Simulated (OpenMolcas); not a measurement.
Run report: CH3F3Si, single-point calculation (part 1 of 2)

The run: single-point calculation of CH3F3Si, SMILES C[Si](F)(F)F. Method and program: CASSCF/ANO-RCC-VDZ, DKH2 (OpenMolcas 26.06).

The geometry comes from this level: PBE0-D4/def2-TZVP.

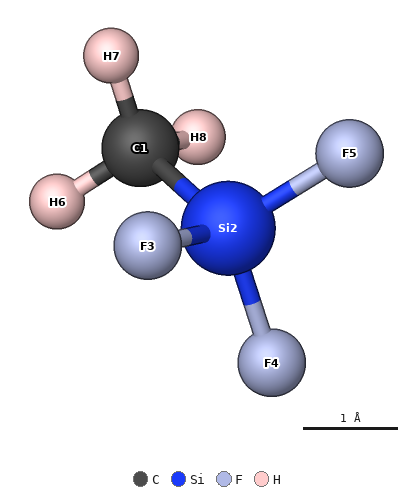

The structure (ball-and-stick view, seen at a tilt; atoms are numbered from 1 in the order of the input). Bond lengths as drawn: C–H 1.09 Å, C–Si 1.83 Å and F–Si 1.58 Å.

Input
```
&gateway
  coord
  8
  bohr
  C     -1.52179645    -0.34525296     0.99021649
  Si     1.32809952     0.26739625    -0.86247100
  F      3.72918553    -1.03405814     0.33863892
  F      1.07601006    -0.76155963    -3.65170676
  F      1.91618229     3.18607825    -1.05408923
  H     -1.89388352    -2.37198423     1.09509629
  H     -1.30447794     0.37775625     2.91036720
  H     -3.15546468     0.57390982     0.12831240
  basis=ANO-RCC-VDZ
  group=NoSym
  ricd

&seward

&rasscf
  fileorb=$CurrDir/step1.ScfOrb
  spin=1
  nactel=10 0 0
  inactive=20
  ras2=10
  orblisting=Nothing
```

Run on 1 thread of Intel Xeon (Granite Rapids), 16 GiB of memory available, shared host.

Command:
```bash
export MOLCAS_MEM=1860
pymolcas step2.inp > step2.log
```

What the program printed
```
--- Start Module: gateway ---

                                              &GATEWAY

                       available to each process: 1.9 GB of memory, 1 thread

++    Symmetry information:
      ---------------------

                    Character Table for C1

                             E
                    a        1  x, y, xy, Rz, z, xz, Ry, yz, Rx, I
--

++    Basis set information:
      ----------------------

      Basis set label: C.ANO-RCC...3S2P.

      Electronic valence basis set:
      ------------------
      Associated Effective Charge   6.000000 au
      Associated Actual Charge      6.000000 au
      Nuclear Model: Point charge

      Shell  nPrim  nBasis  Cartesian Spherical Contaminant
         s      14       3        X
         p       9       2        X

      Basis set label: SI.ANO-RCC...4S3P.

      Electronic valence basis set:
      ------------------
      Associated Effective Charge  14.000000 au
      Associated Actual Charge     14.000000 au
      Nuclear Model: Point charge

      Shell  nPrim  nBasis  Cartesian Spherical Contaminant
         s      17       4        X
         p      12       3        X

      Basis set label: F.ANO-RCC...3S2P.

      Electronic valence basis set:
      ------------------
      Associated Effective Charge   9.000000 au
      Associated Actual Charge      9.000000 au
      Nuclear Model: Point charge

      Shell  nPrim  nBasis  Cartesian Spherical Contaminant
         s      14       3        X
         p       9       2        X

      Basis set label: H.ANO-RCC...2S.

      Electronic valence basis set:
      ------------------
      Associated Effective Charge   1.000000 au
      Associated Actual Charge      1.000000 au
      Nuclear Model: Point charge

      Shell  nPrim  nBasis  Cartesian Spherical Contaminant
         s       8       2        X
--

++    Molecular structure info:
      -------------------------

                    ************************************************
                    **** Cartesian Coordinates / bohr, angstrom ****
                    ************************************************

     Center  Label                x              y              z                     x              y              z
        1      C1              -1.521796      -0.345253       0.990216             -0.805300      -0.182700       0.524000
        2      SI2              1.328100       0.267396      -0.862471              0.702800       0.141500      -0.456400
        3      F3               3.729186      -1.034058       0.338639              1.973400      -0.547200       0.179200
        4      F4               1.076010      -0.761560      -3.651707              0.569400      -0.403000      -1.932400
        5      F5               1.916182       3.186078      -1.054089              1.014000       1.686000      -0.557800
        6      H6              -1.893884      -2.371984       1.095096             -1.002200      -1.255200       0.579500
        7      H7              -1.304478       0.377756       2.910367             -0.690300       0.199900       1.540100
        8      H8              -3.155465       0.573910       0.128312             -1.669800       0.303700       0.067900

                    ***************************************
                    *    InterNuclear Distances / bohr    *
                    ***************************************

               1 C1            2 SI2           3 F3            4 F4            5 F5            6 H6
    1 C1       0.000000
    2 SI2      3.453939        0.000000
    3 F3       5.335899        2.983565        0.000000
    4 F4       5.335669        2.983645        4.799631        0.000000
    5 F5       5.335652        2.983499        4.799607        4.799724        0.000000
    6 H6       2.063271        4.602127        5.829338        5.826309        7.073023        0.000000
    7 H7       2.063237        4.601842        5.826214        7.072876        5.828914        3.347190
    8 H8       2.063156        4.601951        7.073062        5.829014        5.826071        3.347320

               7 H7            8 H8
    7 H7       0.000000
    8 H8       3.347306        0.000000

                    *******************************************
                    *    InterNuclear Distances / angstrom    *
                    *******************************************

               1 C1            2 SI2           3 F3            4 F4            5 F5            6 H6
    1 C1       0.000000
    2 SI2      1.827746        0.000000
    3 F3       2.823636        1.578835        0.000000
    4 F4       2.823514        1.578877        2.539855        0.000000
    5 F5       2.823506        1.578799        2.539842        2.539905        0.000000
    6 H6       1.091836        2.435341        3.084753        3.083150        3.742883        0.000000
    7 H7       1.091818        2.435190        3.083100        3.742805        3.084529        1.771257
    8 H8       1.091775        2.435247        3.742903        3.084581        3.083024        1.771325

               7 H7            8 H8
    7 H7       0.000000
    8 H8       1.771318        0.000000

                    **************************************
                    *    Valence Bond Angles / degree    *
                    **************************************
                          Atom centers                 Phi
                      6 H6       1 C1       7 H7       108.42
                      6 H6       1 C1       8 H8       108.42
                      7 H7       1 C1       8 H8       108.43
                      3 F3       2 SI2      4 F4       107.09
                      3 F3       2 SI2      5 F5       107.10
                      4 F4       2 SI2      5 F5       107.10
--

            Nuclear Potential Energy            263.83440368 au

--- Stop Module: gateway /rc=_RC_ALL_IS_WELL_ ---

--- Start Module: seward ---

                                              &SEWARD

                       available to each process: 1.9 GB of memory, 1 thread

               SEWARD will generate:
                  Multipole Moment integrals up to order  2
                  Kinetic Energy integrals
                  Nuclear Attraction integrals (point charge)
                  One-Electron Hamiltonian integrals
                  Velocity integrals
                  Relativistic Douglas-Kroll-Hess integrals:
                    - Parametrization         : EXP
                    - DKH order of Hamiltonian: 2
                    - DKH order of Properties : 0
                         - multipole moment operators
                         - electric potential operators
                         - contact operators
                  Orbital angular momentum around (  1.4019   0.2832  -0.9105 )
                  Velocity quadrupole around (  1.4019   0.2832  -0.9105 )
                  Atomic mean-field integrals
                  RI decomposed two-electron repulsion integrals stored Cholesky style
                   - acCD auxiliary basis
                   - CD Threshold:   1.00E-04

                   Integrals are discarded if absolute value <: 1.00E-14
                   Integral cutoff threshold is set to       <: 1.00E-16

            Nuclear Potential Energy            263.83440368 au

      Basis set specifications :
      Symmetry species         a
      Basis functions           55

--- Stop Module: seward /rc=_RC_ALL_IS_WELL_ ---

--- Start Module: rasscf ---

                                              &RASSCF

                       available to each process: 1.9 GB of memory, 1 thread

      Header of the ONEINT file:
      --------------------------

      OrdInt status: non-squared

      Cartesian coordinates in angstrom:
      -----------------------------------------------------
      No.  Label        X            Y            Z
      -----------------------------------------------------
       1   C1        -0.80530000  -0.18270000   0.52400000
       2   SI2        0.70280000   0.14150000  -0.45640000
       3   F3         1.97340000  -0.54720000   0.17920000
       4   F4         0.56940000  -0.40300000  -1.93240000
       5   F5         1.01400000   1.68600000  -0.55780000
       6   H6        -1.00220000  -1.25520000   0.57950000
       7   H7        -0.69030000   0.19990000   1.54010000
       8   H8        -1.66980000   0.30370000   0.06790000
      -----------------------------------------------------
      Nuclear repulsion energy =  263.83440368

++    Wave function specifications:
      -----------------------------

      Number of closed shell electrons          40
      Number of electrons in active shells      10
      Max number of holes in RAS1 space          0
      Max nr of electrons in RAS3 space          0
      Number of inactive orbitals               20
      Number of active orbitals                 10
      Number of secondary orbitals              25
      Spin quantum number                      0.0
      State symmetry                             1
--

++    Orbital specifications:
      -----------------------

      Symmetry species                           1
                                                 a
      Frozen orbitals                            0
      Inactive orbitals                         20
      Active orbitals                           10
      RAS1 orbitals                              0
      RAS2 orbitals                             10
      RAS3 orbitals                              0
      Secondary orbitals                        25
      Deleted orbitals                           0
      Number of basis functions                 55
--

++    CI expansion specifications:
      ----------------------------

      Number of CSFs                         19404
      Number of spin combinations            31878
      Number of determinants                 63504
      Number of root(s) required                 1
      Root chosen for geometry opt.              1
      CI root used                               1

      highest root included in the CI            1
      max. size of the explicit Hamiltonian    200
--

++    Optimization specifications:
      ----------------------------

      RASSCF algorithm: LK RI/DF
      Maximum number of macro iterations       200
      Maximum number of SX iterations          100
      Threshold for RASSCF energy            1.000E-08
      Threshold for max MO rotation          1.000E-01
      Threshold for max BLB element          1.000E-04
      Level shift parameter                  5.000E-01
      Make Quasi-Newton update
--

      The MO-coefficients are taken from the file:
      step1.ScfOrb
      Title: SCF orbitals

      Total molecular charge    0.00

      ************************************************************************************************************************
      *                                            Wave function control section                                             *
      ************************************************************************************************************************

                                         RASSCF iterations: Energy and convergence statistics
                                         ----------------------------------------------------
```

Time and hardware: the OpenMolcas run behind this (8 atoms in its input) needed 9.9 s (wall time) on one thread of Intel Xeon 6975P-C (Granite Rapids). The machine was shared, so the time is rough.
